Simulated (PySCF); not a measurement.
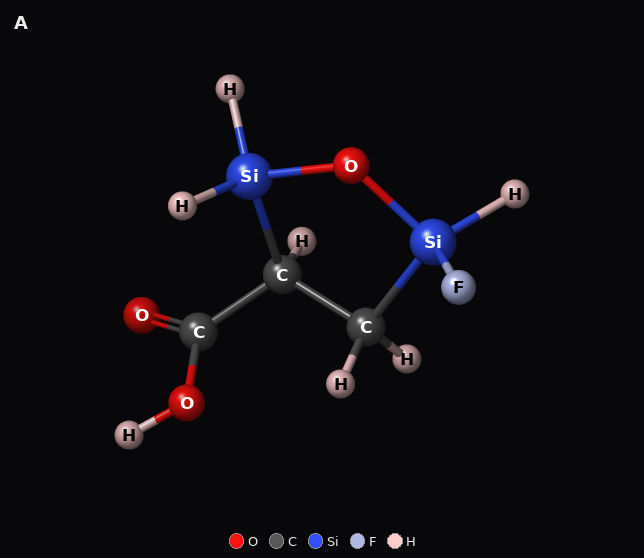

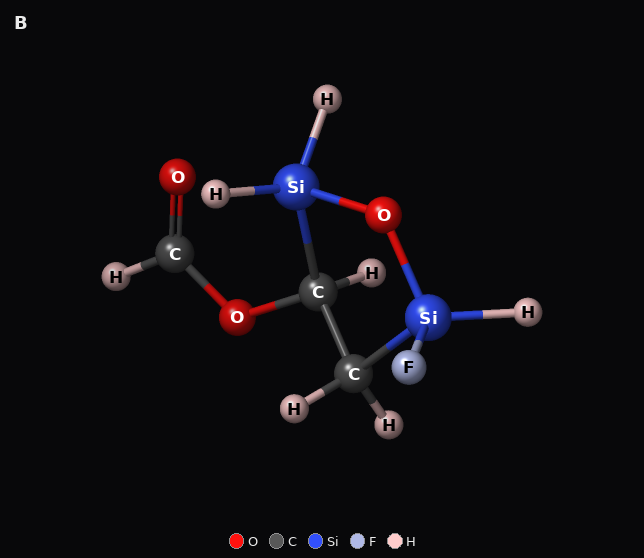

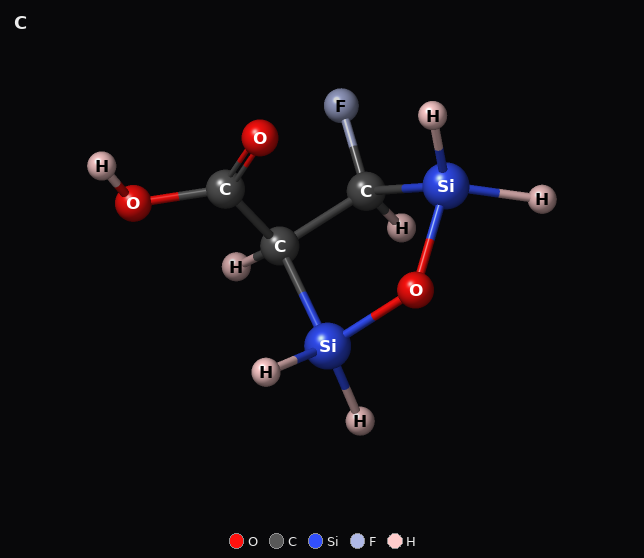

3 stationary structures of one formula. Geometries: GFN2-xTB. Electronic energies: PBE0/pcSseg-1 (PySCF 2.14.0), without zero-point energy. No frequency run is at hand to confirm each as a minimum. Each is one conformer, not always the lowest.

**Are they conformers, stereoisomers or constitutional isomers?**

They are constitutional isomers of C3H7FO3Si2: A `O=C(O)[C@@H]1C[Si@H](F)O[SiH2]1`, B `O=CO[C@@H]1C[Si@H](F)O[SiH2]1`, C `O=C(O)[C@@H]1[SiH2]O[SiH2][C@@H]1F`.

**Which structure is the most stable?**

A is lowest; B lies 13.4 kcal/mol above it, C lies 56.6 kcal/mol above it.

The geometry is semi-empirical. Around Si such bond lengths and angles can be off by a tenth of an ångström or more and by several degrees, and values that hang on the shape move with them.

Timing: 3 timed runs behind this (PBE0/pcSseg-1 NMR shielding; inputs of 16 atoms) took 40 to 52 s of wall time each, on one thread of Arm Neoverse V1. The hosts were shared, so the times are rough.
